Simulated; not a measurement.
**Diamond (Fd-3m, 2 atoms a cell): how G0W0 depends on its starting point**

One-shot GW is not self-consistent; how far does the start matter for Diamond (Fd-3m, 2 atoms a cell)?

Program: an electronic-structure code. Level of theory: G0W0 on several functionals, plane waves, PAW. Results are calculated unless marked as measured.

In doubt: masses and optical values from hybrid runs of this build are listed as unsure (step 5), which bears on the screening that GW takes from such a start.

## (1) Starting point

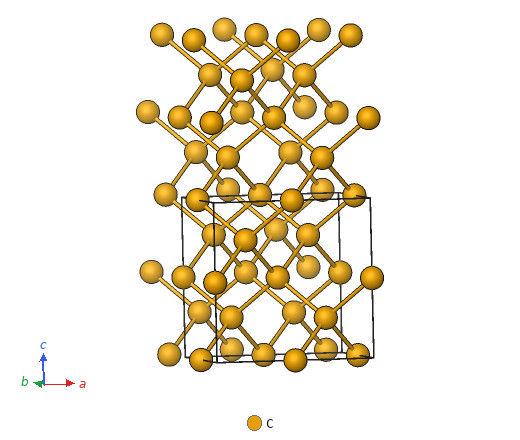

Start, viewed slightly off an axis; carbon orange. 1×2×2 cells are drawn. This picture shows the conventional cell, with its axes. Some periodic images of atoms are drawn too.

The cell and positions come from the Crystallography Open Database and are kept as given unless a step says otherwise.

## (2) G0W0 on LDA

G0W0 replaces the xc potential by the self-energy, built once from these orbitals. Only a window of levels is corrected, while the sums run over the empty bands that the input names. This step takes PAW set soft_1 files.

This step: G0W0 on LDA, plane waves, PAW; PAW set soft_1.

The input, input.yaml:

```yaml
crystal:
  lattice:
    - [0.0, 1.78337, 1.78337]
    - [1.78337, 0.0, 1.78337]
    - [1.78337, 1.78337, 0.0]
  atoms:
    - { symbol: C, position: [0.0, 0.0, 0.0] }
    - { symbol: C, position: [0.25, 0.25, 0.25] }
kpoints:
  mp_grid: { grid: [8, 8, 8] }
hamiltonian:
  xc: lda
  pseudopotentials: { kind: paw, paw: { folder: soft_1 }, xc_functional: pbe }
scf:
  occupations: { method: fixed }
gw:
  n_empty_bands: 25
  ecut_chi: 100
  qp_bands: [v2, c2]
  qp_kpoints: band_edges
  screening: { model: contour_deformation }
```

Started as:

```sh
dft run input.yaml --threads 3 --pin off --max-ram 92160MiB --backend cuda --events-out ev --progress --plain --runs-dir out --devices 1 --max-vram 13GiB
```

Numbers of over 12 decimals in the logs are rounded to 6 here.

The program printed:

```text
GPUs: using 1 of 1 available (devices: 1).
Engine: dft, x86_64-unknown-linux-gnu
Pseudopotentials: kind: paw
Pseudopotential: C, paw, valence charge 4, recommended cutoff 420 eV (normal), soft_1/C.paw
Functional definition: SPW92
  exchange = slater_x
  correlation = pw_c
device memory: the entry about to start is reckoned to put 0.3 GiB on a device that reports 59.7 GiB free (of which the cap on the GPU budget leaves the run 13.0 GiB)
GPU FFT provider: cuFFT
GPU libraries: cuBLAS 13.8.2, cuFFT 12.4.0, cuSOLVER 12.3.4
Crystal: 2 atoms, lattice volume = 11.344 Å³
Basis set: ecut = 420 eV, 229 PW (Γ)
Bands: 8, of which v1, the nominal top of the filled ones, is band 4 counted from 1 (3 counted from 0)
Symmetry: 48 space group operations
Space group: Fd-3m (ITA 227), of the structure as read, at distance tolerance 2.2e-5 Å
k-points: 29 of 512
Non-local potential: C, projectors of the file, l = 0: 2, l = 1: 2, l = 2: 1
PAW form: soft (Blöchl's): semilocal exchange-correlation on the pseudo side does not see the compensation charge
PAW frozen core: C, regenerated for the run's functional, and the local potential with it (the file was generated under x = pbe(κ = 0.804, μ = 0.219515), c = pbe(β = 0.066725))
PAW one-centre angular grid: C, 110 points (default); XC on 64 Gauss nodes
Initial density: superposition of atomic densities (chi_scale 0.1, normalization cell)
Initial wavefunctions: pseudopotential atomic-orbital guess
GPU buffer pool allocated for 5832 grid points (all kernels)
GPU transforms: local potential and band sums: pruned to the plane-wave sphere, on 18×18×18
Functional: x = slater, c = lda
SCF iter   1: F=—  HF=-486.648620 eV  |F-HF|=—  |Δ(HF+E_count)|=         —  Δρ=1.40e-1  dr2=1.57e0  ethr=3.10e-3  ⟨swp⟩=4.0  Hψ=1375  notcnv=0  defer=45
preconditioner: auto → none  [insulator: Δε(μ)=4.936 eV  Ē_g=19.537 eV  n_scr=0 (ndim 8)  ℏωp=31.2 eV  f_vac=0.000  ε∞_Penn≈3.5]
SCF iter   2: F=—  HF=-486.047322 eV  |F-HF|=—  |Δ(HF+E_count)|=   6.01e-1  Δρ=5.33e-2  dr2=2.00e-1  ethr=3.10e-3  ⟨swp⟩=2.6  Hψ=632  notcnv=0  defer=43
SCF iter   3: F=—  HF=-485.975513 eV  |F-HF|=—  |Δ(HF+E_count)|=   7.18e-2  Δρ=5.64e-3  dr2=1.08e-3  ethr=2.49e-3  ⟨swp⟩=2.7  Hψ=409  notcnv=0  defer=52
SCF iter   4: F=—  HF=-485.975568 eV  |F-HF|=—  |Δ(HF+E_count)|=   5.48e-5  Δρ=1.24e-4  dr2=5.03e-7  ethr=1.35e-5  ⟨swp⟩=2.2  Hψ=316  notcnv=0  defer=56
SCF iter   5: F=—  HF=-485.975572 eV  |F-HF|=—  |Δ(HF+E_count)|=   4.60e-6  Δρ=6.10e-5  dr2=1.05e-7  ethr=1.25e-9  ⟨swp⟩=4.9  Hψ=1097  notcnv=0
SCF iter   6: F=-485.975572 eV  HF=-485.975572 eV  |F-HF|=1.05e-8  |Δ(HF+E_count)|=   2.03e-8  Δρ=2.43e-5  dr2=2.02e-8  ethr=1.25e-9  ⟨swp⟩=3.0  Hψ=890  notcnv=0
SCF 1 converged in 6 iterations: F = -485.975572 eV  dr2 = 2.02e-8
  greatest PAW one-centre occupation: 0.638 electrons in one spin orbital (limit 2), on the C atom at site 1 (counted from 0), in its partial waves of l = 0
device memory: the entry about to start is reckoned to put 0.4 GiB on a device that reports 59.3 GiB free (of which the cap on the GPU budget leaves the run 13.0 GiB)
NSCF: frozen V_eff on 29 k-points, pencils in batches of 32, up to order 32
the band table was solved once the SCF had ended and its energy, with any forces and stress, was formed, with the checks that follow a solve (1719 applications of the Hamiltonian). They found nothing against the state; the energy, forces and stress were not computed again (output.eigenvalues in the input reference)
device memory: the entry about to start is reckoned to put 0.5 GiB on a device that reports 58.5 GiB free (of which the cap on the GPU budget leaves the run 13.0 GiB)
NSCF: frozen V_eff on 29 k-points, pencils in batches of 32, up to order 136
G₀W₀ screening: q 1/29
[... further progress lines ...]
SCF converged after 6 iterations
Free energy (F): -485.975572 eV
Harris-Foulkes:  -485.975572 eV  (|F-HF|=1.05e-8)
Internal energy: -485.975572 eV  (E = F + TS)
E sigma→0 (E₀):  -485.975572 eV
Fermi energy:    13.093790 eV
--- Per-component energies (eV) ---
  E_band       = 33.464285
  E_kinetic    = 179.571848
  E_local      = -112.100900  (includes V_loc(G=0)·N_el)
  E_nonlocal   = 47.753648
  E_hartree    = 26.240984
  E_xc         = -94.671025
  E_vxc        = -117.229174  (∫ρ·V_xc dr)
  E_paw        = -184.934466  (= ΣΔE_a)
  E_vpaw       = -17.013773  (= ΣTr[D̂ρ^β])
  E_aug_tail   = 0.000037  (compensation charges beyond the density's cutoff)
  E_ewald      = -347.961363
  E_core_change = 0.125665  (= ΣΔE_core)
  E_smearing   = -0.000000  (= −TS)
  E_closure    = -0.000000  (closes the sum)
  Σ components = -485.975572   (vs F -485.975572, Δ=0.00e0)
--- Band table (eV; the first three rows and the last of 29) ---
  k-point 0: bands = ["-8.2428", "13.0938", "13.0938", "13.0938", "18.6329", "18.6329", "18.6329", "26.5700"]
  k-point 1: bands = ["-7.8108", "10.7026", "12.4418", "12.4418", "19.4851", "19.4851", "19.9290", "26.8681"]
  k-point 2: bands = ["-6.5271", "6.5546", "11.3486", "11.3486", "20.8147", "20.8147", "21.2697", "27.6252"]
  k-point 28: bands = ["1.3050", "1.3050", "4.7283", "4.7283", "23.5365", "23.5365", "25.3956", "25.3956"]
--- G₀W₀: contour deformation, 6 samples at zero and on the imaginary axis and 2 off it, 512 q-points, 25 empty bands' worth ---
  eigenvalues of the whole cell's RPA ε∞ on this k-mesh (on a slab, of 1 + 4πα/V) = 5.7990, 5.7990, 5.7990; static W/v taken at q = 0 is 0.172442
  bands read: the sum over 29 bands ends inside a degenerate multiplet in 4 slots, whose members it reads at an even weight; the widest, k=2: bands 29 to 30 (counted from 1) at 1/2 each
  gw.qp_kpoints: band_edges: 12 of 29 stored k-points solved, in 1 pass; an edge of the gap read off the rows below is read off those points alone
    valence top: of the k-points left out ik 11 came nearest to being solved in a further pass, in band 4 (counted from 1, as in the quasiparticle table): it holds the edge there only if its correction is more favourable than any solved in that band by at least 0.756 eV; those differ by 0.636 eV
    conduction bottom: of the k-points left out ik 18 came nearest to being solved in a further pass, in band 5 (counted from 1, as in the quasiparticle table): it holds the edge there only if its correction is more favourable than any solved in that band by at least 0.771 eV; those differ by 0.687 eV
    ik  band        ε_KS         Σx   Σc(E_QP)       V_xc       Z   E_QP_lin       E_QP  E_QP is
     0     3     13.0938   -20.0769     2.0749   -18.0019  0.8298    13.0936    13.0936  root
     0     4     13.0938   -20.0769     2.0749   -18.0019  0.8298    13.0936    13.0936  root
     0     5     18.6329   -10.2956    -4.7848   -16.7006  0.8305    20.2648    20.2530  root
     0     6     18.6329   -10.2956    -4.7848   -16.7006  0.8305    20.2648    20.2530  root
     1     3     12.4418   -20.0714     2.2218   -17.8020  0.8280    12.3942    12.3942  root
     1     4     12.4418   -20.0714     2.2218   -17.8020  0.8280    12.3942    12.3942  root
     1     5     19.4851   -10.2219    -5.0189   -16.9184  0.8273    21.1767    21.1627  root
     1     6     19.4851   -10.2219    -5.0189   -16.9184  0.8273    21.1767    21.1627  root
     2     3     11.3486   -20.3541     2.5929   -17.6094  0.8242    11.1966    11.1968  root
     2     4     11.3486   -20.3541     2.5929   -17.6094  0.8242    11.1966    11.1968  root
     2     5     20.8147    -9.7226    -5.4710   -16.9515  0.8227    22.5908    22.5726  root
     2     6     20.8147    -9.7226    -5.4710   -16.9515  0.8227    22.5908    22.5726  root
     3     3     10.5673   -20.6569     2.8904   -17.5343  0.8210    10.3350    10.3353  root
     3     4     10.5673   -20.6569     2.8904   -17.5343  0.8210    10.3350    10.3353  root
     3     5     21.4065    -9.1712    -5.6351   -16.5499  0.8232    23.1685    23.1500  root
     3     6     21.4065    -9.1712    -5.6351   -16.5499  0.8232    23.1685    23.1500  root
     4     3     10.2952   -20.7736     2.9960   -17.5176  0.8199    10.0349    10.0353  root
     4     4     10.2952   -20.7736     2.9960   -17.5176  0.8199    10.0349    10.0353  root
     4     5     21.4807    -8.9599    -5.6352   -16.3127  0.8246    23.2162    23.1984  root
     4     6     21.4807    -8.9599    -5.6352   -16.3127  0.8246    23.2162    23.1984  root
     5     3     11.3683   -20.0272     2.4548   -17.4394  0.8250    11.2352    11.2353  root
     5     4     11.8112   -20.7846     2.5712   -18.0194  0.8245    11.6171    11.6173  root
     5     5     18.2318   -10.2242    -4.7121   -16.4345  0.8328    19.7398    19.7300  root
     5     6     20.8304   -10.2094    -5.3458   -17.3235  0.8219    22.6167    22.5987  root
[...]
27     3      5.7637   -20.9997     4.1536   -16.2460  0.7972     5.1606     5.1636  root
    27     4      5.7637   -20.9997     4.1536   -16.2460  0.7972     5.1606     5.1636  root
    27     5     19.9019    -8.8503    -5.1842   -15.3069  0.8350    21.1827    21.1742  root
    27     6     19.9019    -8.8503    -5.1842   -15.3069  0.8350    21.1827    21.1742  root
    28     3      4.7283   -20.7083     4.3747   -15.6973  0.7894     4.0880     4.0920  root
    28     4      4.7283   -20.7083     4.3747   -15.6973  0.7894     4.0880     4.0920  root
    28     5     23.5365    -7.7573    -5.9843   -15.3154  0.8203    25.1289    25.1103  root
    28     6     23.5365    -7.7573    -5.9843   -15.3154  0.8203    25.1289    25.1103  root
```

Run time: 11 s. Hardware: 1 × NVIDIA H100 80GB HBM3 (shared by 6 runs) with 3 threads of AMD EPYC 7R13 (Zen 3), shared host; peak memory 0.92 GiB.

In the SCF lines HF is the Harris–Foulkes energy and dr2 the Hartree energy of the density residual, in eV; the loop may stop once dr2 is under the threshold and the program's other checks hold. Hψ counts applications of the Hamiltonian.

This step gave:

* bands summed: 29
* RPA ε∞ on this mesh (eigenvalues): 5.799, 5.799, 5.799
* plane waves in the screening matrix: 27
* q-points in the mesh: 512
* G0W0 gap on the mesh: 5.232 eV
* k of the valence top: 0, 0, 0
* k of the conduction bottom: 0, 0.375, 0.375
* starting gap on the mesh: 4.107 eV
* Z at the valence top: 0.8298
* Z at the conduction bottom: 0.8409
* least direct G0W0 gap on the computed points: 7.159 eV

The gap on the mesh goes from 4.11 eV to 5.23 eV, a correction of +1.13 eV. Between the two edge states, bare exchange in place of the xc potential would open the gap by 7.80 eV, and correlation takes back 6.67 eV.

## (3) G0W0 on PBE

The same correction from a different start measures what one shot leaves open.

This step: G0W0 on PBE, plane waves, PAW; PAW set soft_1.

input.yaml: that of step 2 with these lines changed.

```diff
@@ -11,4 +11,4 @@
 hamiltonian:
-  xc: lda
-  pseudopotentials: { kind: paw, paw: { folder: soft_1 }, xc_functional: pbe }
+  xc: pbe
+  pseudopotentials: { kind: paw, paw: { folder: soft_1 } }
 scf:
```

The program printed:

```text
GPUs: using 1 of 1 available (devices: 1).
[...]
GPU FFT provider: cuFFT
GPU libraries: cuBLAS 13.8.2, cuFFT 12.4.0, cuSOLVER 12.3.4
Crystal: 2 atoms, lattice volume = 11.344 Å³
Basis set: ecut = 420 eV, 229 PW (Γ)
Bands: 8, of which v1, the nominal top of the filled ones, is band 4 counted from 1 (3 counted from 0)
Symmetry: 48 space group operations
[...]
k-points: 29 of 512
[...]
GPU buffer pool allocated for 5832 grid points (all kernels)
[...]
SCF iter   1: F=—  HF=-502.167542 eV  |F-HF|=—  |Δ(HF+E_count)|=         —  Δρ=1.39e-1  dr2=1.54e0  ethr=3.10e-3  ⟨swp⟩=4.0  Hψ=1373  notcnv=0  defer=47
[...]
SCF iter   5: F=-501.613649 eV  HF=-501.613649 eV  |F-HF|=6.66e-8  |Δ(HF+E_count)|=   2.09e-6  Δρ=3.58e-5  dr2=3.50e-8  ethr=1.25e-9  ⟨swp⟩=5.0  Hψ=1115  notcnv=0
SCF 1 converged in 5 iterations: F = -501.613649 eV  dr2 = 3.50e-8
[...]
NSCF: frozen V_eff on 29 k-points, pencils in batches of 32, up to order 32
[...]
G₀W₀ screening: q 1/29
[... further progress lines ...]
SCF converged after 5 iterations
Free energy (F): -501.613649 eV
[...]
Internal energy: -501.613649 eV  (E = F + TS)
E sigma→0 (E₀):  -501.613649 eV
Fermi energy:    13.347481 eV
[...]
--- Band table (eV; the first three rows and the last of 29) ---
[...]
0     3     13.3475   -20.0923     2.1255   -17.7677  0.8307    13.1482    13.1484  root
     0     4     13.3475   -20.0923     2.1255   -17.7677  0.8307    13.1482    13.1484  root
     0     5     18.9397   -10.2647    -4.7292   -16.3866  0.8312    20.3409    20.3324  root
     0     6     18.9397   -10.2647    -4.7292   -16.3866  0.8312    20.3409    20.3324  root
     1     3     12.6943   -20.0846     2.2703   -17.5688  0.8289    12.4485    12.4488  root
     1     4     12.6943   -20.0846     2.2703   -17.5688  0.8289    12.4485    12.4488  root
     1     5     19.7965   -10.1919    -4.9589   -16.5994  0.8281    21.2553    21.2451  root
     1     6     19.7965   -10.1919    -4.9589   -16.5994  0.8281    21.2553    21.2451  root
[...]
28     3      5.0186   -20.7255     4.4186   -15.4497  0.7906     4.1544     4.1615  root
    28     4      5.0186   -20.7255     4.4186   -15.4497  0.7906     4.1544     4.1615  root
    28     5     23.9675    -7.7279    -5.9121   -14.8953  0.8205    25.2344    25.2229  root
    28     6     23.9675    -7.7279    -5.9121   -14.8953  0.8205    25.2344    25.2229  root
```

Run time: 13 s. Hardware: 1 × NVIDIA H100 80GB HBM3 (shared by 6 runs) with 3 threads; peak memory 0.96 GiB; 11 s of CPU time.

This step gave:

```yaml
bands_summed: 29
rpa_eps_infinity_on_this_mesh_eigenvalues: 5.770, 5.770, 5.770
plane_waves_in_the_screening_matrix: 27
q_points_in_the_mesh: 512
g0w0_gap_on_the_mesh: 5.262 eV
k_of_the_valence_top: 0, 0, 0
k_of_the_conduction_bottom: 0, 0.375, 0.375
starting_gap_on_the_mesh: 4.141 eV
z_at_the_valence_top: 0.8307
z_at_the_conduction_bottom: 0.8416
least_direct_g0w0_gap_on_the_computed_points: 7.184 eV
```

Against the run with 8×8×8 mesh, 25 empty bands, screening to 100 eV, PAW set soft_1 files on LDA, the gap moves by +0.03 eV, while the start moved by +0.03 eV.

## (4) G0W0 on r2SCAN

This step: G0W0 on r2SCAN, plane waves, PAW; PAW set soft_1.

input.yaml: that of step 3 with these lines changed.

```diff
@@ -11,3 +11,3 @@
 hamiltonian:
-  xc: pbe
+  xc: r2scan
   pseudopotentials: { kind: paw, paw: { folder: soft_1 } }
```

The program printed:

```text
GPUs: using 1 of 1 available (devices: 1).
[...]
GPU FFT provider: cuFFT
GPU libraries: cuBLAS 13.8.2, cuFFT 12.4.0, cuSOLVER 12.3.4
Crystal: 2 atoms, lattice volume = 11.344 Å³
Basis set: ecut = 500 eV, 283 PW (Γ), exchange–correlation on 80×80×80 points (64 copies of the dense FFT grid, shifted against one another)
Bands: 8, of which v1, the nominal top of the filled ones, is band 4 counted from 1 (3 counted from 0)
[...]
1     6     20.1099   -10.1386    -4.8113   -16.1951  0.8358    21.3619    21.3551  root
[...]
28     3      4.6193   -20.7342     4.2926   -15.8505  0.7992     4.0253     4.0283  root
    28     4      4.6193   -20.7342     4.2926   -15.8505  0.7992     4.0253     4.0283  root
    28     5     24.5868    -7.6548    -5.7131   -14.1818  0.8275    25.4051    25.4007  root
    28     6     24.5868    -7.6548    -5.7131   -14.1818  0.8275    25.4051    25.4007  root
[key lines of the parts left out:]
SCF converged after 5 iterations
Free energy (F): -503.105634 eV
Fermi energy:    13.319499 eV
```

The job ended after 12 s (1 × NVIDIA H100 80GB HBM3 (shared by 6 runs) with 3 threads; peak memory 1 GiB; 11 s of CPU time).

Numbers from this step:

| Quantity | Value |
| --- | --- |
| bands summed | 29 |
| RPA ε∞ on this mesh (eigenvalues) | 5.547, 5.547, 5.547 |
| plane waves in the screening matrix | 27 |
| G0W0 gap on the mesh | 5.404 eV |
| k of the valence top | 0, 0, 0 |
| k of the conduction bottom | 0, 0.375, 0.375 |
| starting gap on the mesh | 4.353 eV |
| least direct G0W0 gap on the computed points | 7.328 eV |

Against the run with 8×8×8 mesh, 25 empty bands, screening to 100 eV, PAW set soft_1 files on PBE, the gap moves by +0.14 eV, while the start moved by +0.21 eV.

## (5) G0W0 on HSE06

This step: G0W0 on HSE06, plane waves, PAW; PAW set soft_1.

input.yaml: that of step 4 with these lines changed.

```diff
@@ -11,3 +11,3 @@
 hamiltonian:
-  xc: r2scan
+  xc: hse06
   pseudopotentials: { kind: paw, paw: { folder: soft_1 } }
```

The program printed:

```text
GPUs: using 1 of 1 available (devices: 1).
[...]
davidson cushion auto → on  (no smearing: the cushion is to keep the highest requested band from converging to the state above it; pin scf.eigensolver.cushion to override)
[...]
GPU FFT provider: cuFFT
GPU libraries: cuBLAS 13.8.2, cuFFT 12.4.0, cuSOLVER 12.3.4
Crystal: 2 atoms, lattice volume = 11.344 Å³
Basis set: ecut = 420 eV, 229 PW (Γ)
[...]
1     5     20.6217   -10.0239    -4.7008   -15.6004  0.8463    21.5003    21.4974  root
     1     6     20.6217   -10.0239    -4.7008   -15.6004  0.8463    21.5003    21.4974  root
[...]
28     3      3.6890   -20.7362     4.0268   -16.7465  0.8133     3.7261     3.7261  root
    28     4      3.6890   -20.7362     4.0268   -16.7465  0.8133     3.7261     3.7261  root
    28     5     24.8835    -7.5577    -5.5097   -13.6837  0.8410    25.5019    25.4998  root
    28     6     24.8835    -7.5577    -5.5097   -13.6837  0.8410    25.5019    25.4998  root
[key lines of the parts left out:]
Free energy (F): -501.762071 eV
Fermi energy:    12.726965 eV
```

Elapsed: 16 s, on 1 × NVIDIA H100 80GB HBM3 (shared by 6 runs) with 3 threads; peak memory 1.1 GiB.

Numbers from this step:

```yaml
bands_summed: 29
rpa_eps_infinity_on_this_mesh_eigenvalues: 4.992, 4.992, 4.992
plane_waves_in_the_screening_matrix: 27
g0w0_gap_on_the_mesh: 5.666 eV
k_of_the_valence_top: 0, 0, 0
k_of_the_conduction_bottom: 0, 0.375, 0.375
starting_gap_on_the_mesh: 5.289 eV
least_direct_g0w0_gap_on_the_computed_points: 7.654 eV
```

Against the run with 8×8×8 mesh, 25 empty bands, screening to 100 eV, PAW set soft_1 files on r2SCAN, the gap moves by +0.26 eV, while the start moved by +0.94 eV.

(Part 1 of 2 ends here.)

[Paths, hosts, dates, memory and timing lines, banners, echoed tables and standing remarks are left out of the program output.]

[Logs are printed without paths, hosts, clocks, repeated set-up lines and the standing remarks that a program may print on its own settings, such as how far it seeks lower states.]

[Runs of the session that timed out or met a known fault of the program may be left out.]

[Cells called generated may have been cut or substituted from an entry of the Crystallography Open Database or the Materials Project.]

[Hosts, paths, dates, database ids (printed as entryN), source tags and the programs' standing remarks are cut or masked in the printed files.]
